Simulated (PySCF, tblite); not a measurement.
# C₅H₇BClN: geometry, infrared bands and NMR shifts

Wanted: the infrared bands and NMR shifts of C₅H₇BClN (`C#C[B@-]([NH3+])(Cl)C#CC`), by calculation.

Programs: tblite 0.8.0 and PySCF 2.14.0, with density-fitted response routines of our own. Each step states its level of theory. These are calculated values for one molecule in the gas phase, unless marked as measured. Atoms are numbered from 0 throughout.

## 1. Starting geometry

15 atoms, charge 0, multiplicity 1; geometry from: force field or distance geometry start.

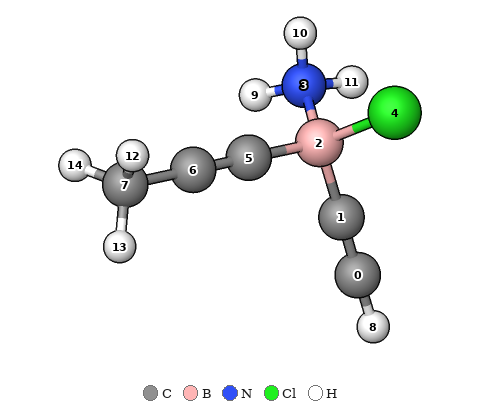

The starting geometry (carbon grey, boron pink, nitrogen blue, chlorine green, hydrogen white), atoms numbered.

## 2. Optimising the geometry with GFN2-xTB

The job: settings as JSON, then the geometry in Å.

```
{"job": {"kind": "relax", "xc": "GFN2-xTB", "basis": "xTB"}, "charge": 0, "multiplicity": 1}
C     -2.282300     2.021400    -0.716400
C     -1.773800     0.996200    -0.370400
B     -1.073100    -0.323700     0.105300
N     -1.456900    -1.398200    -0.885900
Cl    -1.579500    -0.744300     1.836400
C      0.453000    -0.089600     0.118400
C      1.653800     0.101600     0.126400
C      3.109700     0.331300     0.120000
H     -2.748500     2.936700    -1.010700
H     -1.007300    -1.292100    -1.795100
H     -1.154100    -2.312400    -0.454400
H     -2.506700    -1.438200    -0.933200
H      3.518200    -0.140000     1.030900
H      3.297600     1.437200     0.121000
H      3.545500    -0.077900    -0.819900
```

Command:

```
$ OMP_NUM_THREADS=1 python probes_run.py task.json out
```

This one command runs all jobs of the session in turn.

The program printed:

```text
step      E/eV     max force
  0    -622.19195    3.224
  1    -622.38311    3.205
  2    -622.40331    2.918
  3    -622.51569    0.639
  4    -622.52836    0.681
  5    -622.53549    1.312
  6    -622.54921    0.261
  7    -622.55601    0.328
  8    -622.56220    0.355
  9    -622.56468    0.157
 10    -622.56738    0.143
 11    -622.57005    0.251
 12    -622.57204    0.211
 13    -622.57306    0.085
 14    -622.57377    0.089
 15    -622.57464    0.154
 16    -622.57569    0.178
 17    -622.57660    0.107
 18    -622.57720    0.055
 19    -622.57762    0.068
 20    -622.57797    0.075
 21    -622.57824    0.042
 22    -622.57842    0.039
 23    -622.57856    0.038
 24    -622.57871    0.048
 25    -622.57888    0.050
 26    -622.57903    0.038
 27    -622.57916    0.030
 28    -622.57928    0.036
 29    -622.57943    0.048
 30    -622.57965    0.057
 31    -622.57990    0.047
 32    -622.58012    0.040
 33    -622.58032    0.038
 34    -622.58054    0.058
 35    -622.58080    0.065
 36    -622.58103    0.048
 37    -622.58118    0.029
 38    -622.58126    0.028
 39    -622.58135    0.029
 40    -622.58149    0.038
 41    -622.58164    0.039
 42    -622.58178    0.032
 43    -622.58191    0.032
 44    -622.58204    0.037
 45    -622.58221    0.048
 46    -622.58239    0.041
 47    -622.58256    0.044
 48    -622.58272    0.044
 49    -622.58289    0.045
 50    -622.58302    0.042
 51    -622.58311    0.023
 52    -622.58317    0.023
 53    -622.58322    0.029
 54    -622.58329    0.038
 55    -622.58337    0.032
 56    -622.58345    0.028
 57    -622.58355    0.038
 58    -622.58367    0.046
 59    -622.58378    0.045
 60    -622.58386    0.023
 61    -622.58389    0.016
 62    -622.58392    0.025
 63    -622.58396    0.037
 64    -622.58402    0.039
 65    -622.58407    0.027
 66    -622.58409    0.013
 67    -622.58411    0.018
 68    -622.58414    0.030
 69    -622.58418    0.031
 70    -622.58423    0.030
 71    -622.58427    0.018
 72    -622.58431    0.015
 73    -622.58433    0.020
 74    -622.58435    0.019
 75    -622.58438    0.012
 76    -622.58441    0.013
 77    -622.58444    0.014
 78    -622.58446    0.013
 79    -622.58448    0.009
```

Hardware: 1 thread of Arm Neoverse V1, shared host.

Relaxation path: (not every step is listed)

| step | energy from step 0 (eV) | largest force (eV/Å) |
| --- | --- | --- |
| 0 | 0.0000 | 3.2237 |
| 1 | -0.1912 | 3.2047 |
| 2 | -0.2114 | 2.9177 |
| 3 | -0.3237 | 0.6392 |
| 4 | -0.3364 | 0.6812 |
| 5 | -0.3435 | 1.3116 |
| 6 | -0.3573 | 0.2608 |
| 7 | -0.3641 | 0.3280 |
| 8 | -0.3702 | 0.3546 |
| 14 | -0.3818 | 0.0886 |
| 20 | -0.3860 | 0.0747 |
| 26 | -0.3871 | 0.0378 |
| 32 | -0.3882 | 0.0401 |
| 38 | -0.3893 | 0.0275 |
| 44 | -0.3901 | 0.0370 |
| 50 | -0.3911 | 0.0421 |
| 56 | -0.3915 | 0.0279 |
| 62 | -0.3920 | 0.0252 |
| 68 | -0.3922 | 0.0301 |
| 74 | -0.3924 | 0.0193 |
| 75 | -0.3924 | 0.0121 |
| 76 | -0.3925 | 0.0134 |
| 77 | -0.3925 | 0.0139 |
| 78 | -0.3925 | 0.0127 |
| 79 | -0.3925 | 0.0092 |

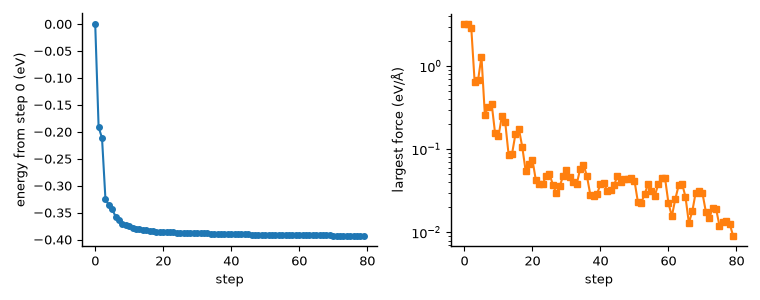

Energy and largest force along the relaxation.

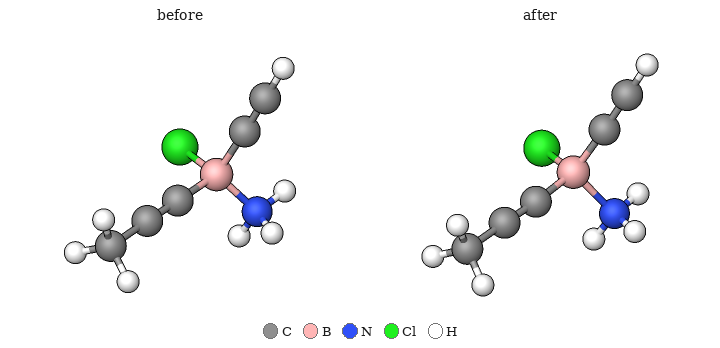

The geometry before (left) and after (right).

Close pairs (by a distance rule), those that changed most:

| bond | before (Å) | after (Å) | change (Å) |
| --- | --- | --- | --- |
| B2–N3 | 1.511 | 1.655 | +0.143 |
| N3–H10 | 1.055 | 1.017 | -0.038 |
| B2–Cl4 | 1.852 | 1.887 | +0.035 |
| N3–H11 | 1.052 | 1.017 | -0.035 |
| C7–H13 | 1.122 | 1.090 | -0.032 |
| C6–C7 | 1.474 | 1.448 | -0.026 |
| C1–B2 | 1.568 | 1.544 | -0.025 |
| C7–H14 | 1.114 | 1.091 | -0.023 |

The final coordinates are the input of the step that follows.

## 3. Harmonic vibrations with GFN2-xTB

The job: settings as JSON, then the geometry in Å.

```
{"job": {"kind": "ir", "xc": "GFN2-xTB", "basis": "xTB"}, "charge": 0, "multiplicity": 1}
C     -2.438727     2.058845    -0.723710
C     -1.815673     1.084901    -0.398495
B     -1.019765    -0.145665     0.086241
N     -1.440801    -1.427259    -0.872247
Cl    -1.642578    -0.757285     1.759742
C      0.513616    -0.008433     0.056326
C      1.708237     0.128633     0.104147
C      3.148155     0.278364     0.142018
H     -2.984139     2.911014    -1.010931
H     -1.149263    -1.283107    -1.835176
H     -0.994495    -2.252258    -0.479491
H     -2.450465    -1.532373    -0.812428
H      3.551186    -0.214065     1.027172
H      3.412826     1.335129     0.174764
H      3.597473    -0.168452    -0.745500
```

The program printed:

```text
mode    cm-1     km/mol
  1     -35.0      0.07
  2      63.7      0.25
  3      80.6      8.05
  4     101.9      0.42
  5     117.9      4.22
  6     149.2      9.32
  7     229.0     15.98
  8     265.7      1.81
  9     282.0      3.54
 10     347.9      0.20
 11     362.5      3.92
 12     378.2      1.68
 13     430.0      4.53
 14     465.7      4.51
 15     572.2     29.58
 16     664.1     15.00
 17     679.7      3.12
 18     706.6     44.46
 19     733.1    122.49
 20     852.4    202.91
 21     986.2    110.80
 22    1021.3      3.88
 23    1023.8      1.88
 24    1184.8     31.04
 25    1232.3    261.63
 26    1388.0      0.17
 27    1457.5     61.71
 28    1459.7      4.79
 29    1461.4      5.60
 30    1477.5     51.82
 31    2230.1      4.80
 32    2353.0     90.41
 33    2992.5     36.00
 34    2998.4     27.84
 35    3006.6     37.31
 36    3360.7      5.35
 37    3388.3     28.61
 38    3405.8     24.71
 39    3412.9     11.60
```

The strongest bands and the atoms that carry them (share of the mass-weighted mode):

| cm⁻¹ | km/mol | atoms |
| --- | --- | --- |
| 707 | 44.5 | H11 30 %, H10 17 %, B2 14 %, N3 12 % |
| 733 | 122.5 | H10 24 %, B2 19 %, H8 16 %, H9 16 % |
| 852 | 202.9 | B2 51 %, H9 12 % |
| 986 | 110.8 | B2 50 %, C7 13 % |
| 1232 | 261.6 | H10 29 %, H11 29 %, H9 28 %, N3 15 % |
| 1458 | 61.7 | H9 55 %, H10 19 %, H11 19 % |
| 1478 | 51.8 | H11 44 %, H10 43 % |
| 2353 | 90.4 | C6 52 %, C5 46 % |

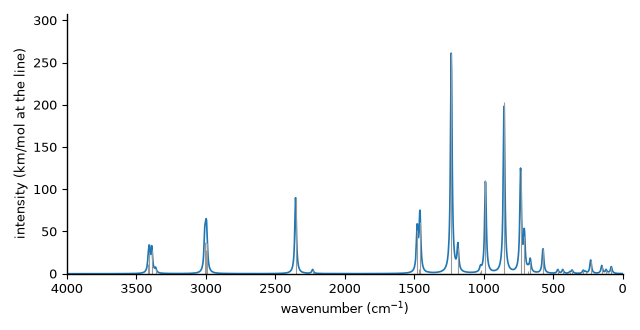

The infrared spectrum from these modes, unscaled. Lines are broadened to a width of 14 cm⁻¹ (Lorentzian).

## 4. NMR shieldings: PBE0/pcSseg-1

Same as in step 3 but for these lines:

```diff
@@ -1,2 +1,2 @@
-{"job": {"kind": "ir", "xc": "GFN2-xTB", "basis": "xTB"}, "charge": 0, "multiplicity": 1}
+{"job": {"kind": "nmr", "xc": "PBE0", "basis": "pcSseg-1"}, "charge": 0, "multiplicity": 1}
 C     -2.438727     2.058845    -0.723710
```

With the program's defaults for keys left out, this is: GIAO PBE0/pcSseg-1 NMR shielding, non-relativistic, gas phase.

The program printed:

```text
coarse grid: 13544 points
cycle   1  E = -733.8423361421  dE =  9.773e-01  |g| = 5.393e-01  |ddm| = 3.928e+00
cycle   2  E = -733.8435064902  dE = -1.170e-03  |g| = 5.598e-01  |ddm| = 1.684e+00
cycle   3  E = -733.9146560196  dE = -7.115e-02  |g| = 2.400e-01  |ddm| = 7.665e-01
cycle   4  E = -733.9286078054  dE = -1.395e-02  |g| = 4.199e-02  |ddm| = 2.045e-01
cycle   5  E = -733.9289904262  dE = -3.826e-04  |g| = 1.197e-02  |ddm| = 4.626e-02
cycle   6  E = -733.9290187934  dE = -2.837e-05  |g| = 4.033e-03  |ddm| = 1.677e-02
cycle   7  E = -733.9290217198  dE = -2.926e-06  |g| = 1.715e-03  |ddm| = 3.952e-03
final grid: 127592 points
cycle   8  E = -733.9721053692  dE = -4.310e-05  |g| = 8.205e-03  |ddm| = 3.640e-02
cycle   9  E = -733.9720903864  dE =  1.498e-05  |g| = 1.133e-02  |ddm| = 1.821e-02
cycle  10  E = -733.9721196816  dE = -2.930e-05  |g| = 2.718e-03  |ddm| = 9.823e-03
cycle  11  E = -733.9721214439  dE = -1.762e-06  |g| = 4.469e-04  |ddm| = 2.194e-03
cycle  12  E = -733.9721214827  dE = -3.883e-08  |g| = 1.511e-04  |ddm| = 4.393e-04
cycle  13  E = -733.9721214866  dE = -3.888e-09  |g| = 8.082e-05  |ddm| = 1.876e-04
cycle  14  E = -733.9721214881  dE = -1.453e-09  |g| = 2.309e-05  |ddm| = 7.821e-05
cycle  15  E = -733.9721214882  dE = -1.291e-10  |g| = 3.505e-06  |ddm| = 2.078e-05
converged SCF energy = -733.9721214882

GIAO shielding tensors (ppm)
atom      isotropic    diamagn.    paramagn.     s11        s22        s33       span
  0 C       92.559     261.378    -168.819     18.142     25.785    233.749    215.607
  1 C       91.796     259.376    -167.579    -15.456     -7.007    297.852    313.307
  2 B      118.028     183.185     -65.158    112.800    117.460    123.823     11.023
  3 N      192.575     316.966    -124.390    175.781    188.409    213.536     37.755
  4 Cl     870.070    1147.329    -277.259    739.467    852.922   1017.819    278.352
  5 C       95.906     261.835    -165.929      0.732      8.772    278.214    277.483
  6 C       82.428     274.521    -192.093     -4.285      4.692    246.877    251.162
  7 C      181.088     252.200     -71.113    173.154    173.618    196.491     23.338
  8 H       29.836      33.914      -4.077     24.974     25.079     39.456     14.481
  9 H       28.783      29.349      -0.567     23.652     24.688     38.008     14.357
 10 H       28.677      29.479      -0.802     24.180     26.062     35.787     11.607
 11 H       28.622      27.427       1.194     23.948     25.800     36.117     12.169
 12 H       29.655      28.263       1.392     24.409     28.144     36.413     12.004
 13 H       29.624      28.619       1.005     24.449     28.000     36.424     11.975
 14 H       29.821      28.656       1.165     24.647     28.204     36.611     11.964
```

Wall time 36 s (1 thread of Arm Neoverse V1, shared host); peak memory 0.8 GiB.

Shifts follow as δ = σ(reference) − σ, with reference shieldings (ppm) from runs at the same level and on the same kind of geometry: ¹H TMS 31.72, ¹³C TMS 186.9, ¹⁵N NH3 267.7, ¹¹B BF3·OEt2 100.1, ³⁵Cl HCl 950. The references are single molecules in the gas phase, so shifts against H2O, NH3, PH3, H3PO4 or CFCl3 are not on the usual liquid scales and can be off by tens of ppm. Atoms listed in one row are averaged.

| atoms | environment | σ (ppm) | δ (ppm) | δ scaled to CDCl3 |
| --- | --- | --- | --- | --- |
| C6 | alkyne carbon | 82.4 | 104.5 | 100.1 |
| C1 | alkyne carbon | 91.8 | 95.1 | 90.9 |
| C0 | terminal alkyne carbon | 92.6 | 94.4 | 90.2 |
| C5 | alkyne carbon | 95.9 | 91.0 | 86.9 |
| C7 | propargylic methyl carbon | 181.1 | 5.8 | 3.8 |
| H9, H10, H11 | hydrogen on a donor nitrogen of a Lewis adduct | 28.69 | 3.02 | – |
| H12, H13, H14 | hydrogen on a propargylic methyl carbon | 29.70 | 2.02 | 2.01 |
| H8 | hydrogen on a terminal alkyne carbon | 29.84 | 1.88 | 1.88 |
| B2 | boron bonded to 2 C, Cl, N | 118.0 | -18.0 | – |
| N3 | donor nitrogen of a Lewis adduct | 192.6 | 75.2 | – |
| Cl4 | chlorine bonded to B | 870 | 80 | – |

The scaled column applies a straight-line fit of computed shieldings to shifts measured in CDCl3, with any fitted terms for Cl, Br or S neighbours (root-mean-square error 0.16 ppm for H, 1.9 ppm for C).

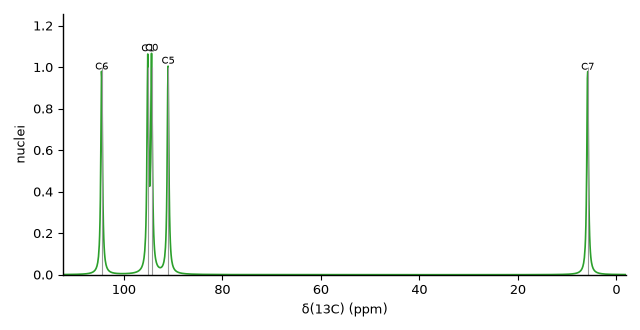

¹³C lines at the computed shifts, without couplings. Lines are broadened to a width of 0.39 ppm (Lorentzian).

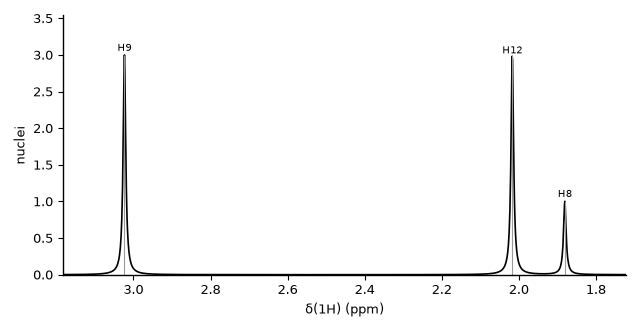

¹H lines at the computed shifts, without couplings. Lines are broadened to a width of 0.01 ppm (Lorentzian).

Charges from the same density, by scheme (e):

| atoms | Mulliken | IAO | Hirshfeld | ESP fit |
| --- | --- | --- | --- | --- |
| C0 | -0.34 | -0.23 | -0.12 | -0.44 |
| C1 | -0.06 | -0.13 | -0.14 | -0.06 |
| B2 | 0.70 | 0.08 | 0.10 | 0.42 |
| N3 | -0.35 | -0.44 | -0.09 | -1.07 |
| Cl4 | -0.36 | -0.25 | -0.20 | -0.31 |
| C5 | -0.23 | -0.19 | -0.17 | -0.46 |
| C6 | -0.35 | -0.03 | -0.05 | 0.23 |
| C7 | -0.17 | -0.44 | -0.10 | -0.56 |

Mulliken charges:

C0 -0.34; C1 -0.06; B2 0.70; N3 -0.35; Cl4 -0.36; C5 -0.23; C6 -0.35; C7 -0.17; H8 0.05; H9 0.22; H10 0.23; H11 0.23; H12 0.15; H13 0.15; H14 0.14

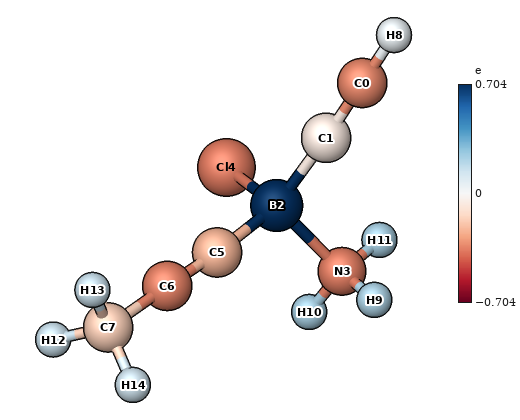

Mulliken charges, as colours on the atoms.

Mayer bond orders: C0–C1 2.60, C1–B2 0.89, B2–N3 0.51, B2–Cl4 0.85, B2–C5 0.92, C5–C6 2.73, C6–C7 1.18.

The fields below are evaluated on a grid from the run's orbitals.

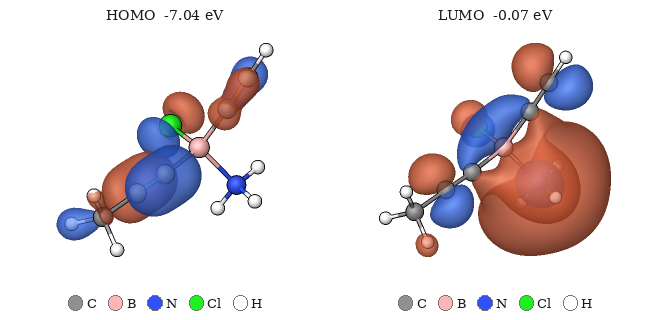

PBE0/pcSseg-1 orbitals near the gap, drawn at the value that encloses 70 % of each; the two colours are the two signs.

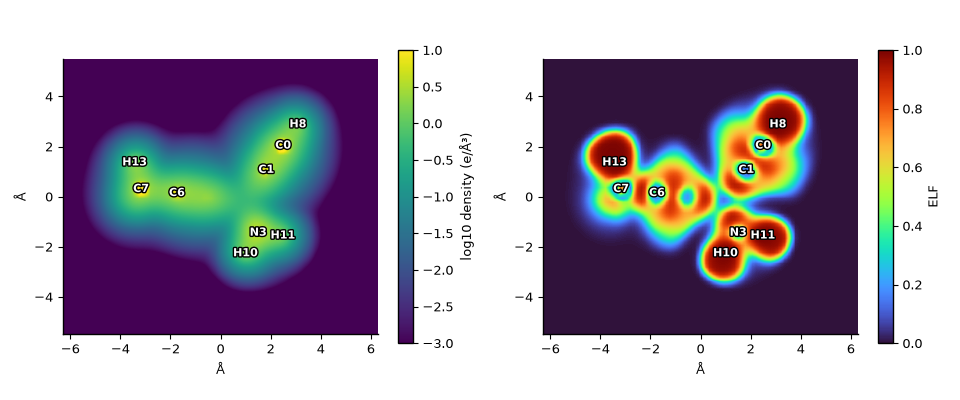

Density (left) and ELF (right) in a plane through or near 9 of the atoms.

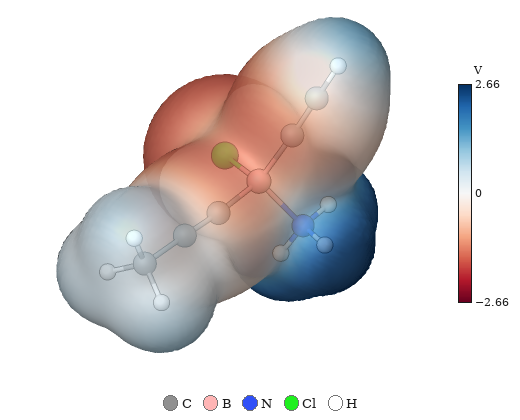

Electrostatic potential on the surface of density 0.002 e/bohr³; red is low, blue high. It runs from -1.60 V near Cl4 to 2.66 V near H9.

## 5. Outcome

| quantity | value |
| --- | --- |
| strongest single infrared mode (GFN2-xTB) | 1232 cm⁻¹, 262 km/mol |
| zero-point energy (GFN2-xTB) | 67.7 kcal/mol |
| ¹³C shifts against TMS (PBE0/pcSseg-1) | 104.5, 95.1, 94.4, 91.0, 5.8 ppm |
| ¹H shifts against TMS (PBE0/pcSseg-1, means over atoms taken as alike) | 3.02, 2.02, 1.88 ppm |
| ¹¹B shifts against BF3·OEt2 (PBE0/pcSseg-1) | -18.0 ppm |
| ¹⁵N shifts against NH3 (PBE0/pcSseg-1) | 75.2 ppm |
| ³⁵Cl shifts against HCl (PBE0/pcSseg-1) | 80 ppm |
| surface potential, least and greatest | -1.60 V and 2.66 V |

In words: The optimisation took 79 steps and gained 0.393 eV; among the close pairs (by a distance rule), B2–N3 changed most, from 1.511 to 1.655 Å. The lowest mode is imaginary (35i cm⁻¹), so the xTB geometry is not a minimum. The strongest single mode, at 1232 cm⁻¹, moves mainly H10, H11 and H9. Unscaled tight-binding wavenumbers are off by several per cent, some by more. Its intensities can rank the bands wrongly. At PBE0/pcSseg-1: The widest tensor belongs to C1: span 313 ppm, with a paramagnetic part of -168 ppm.
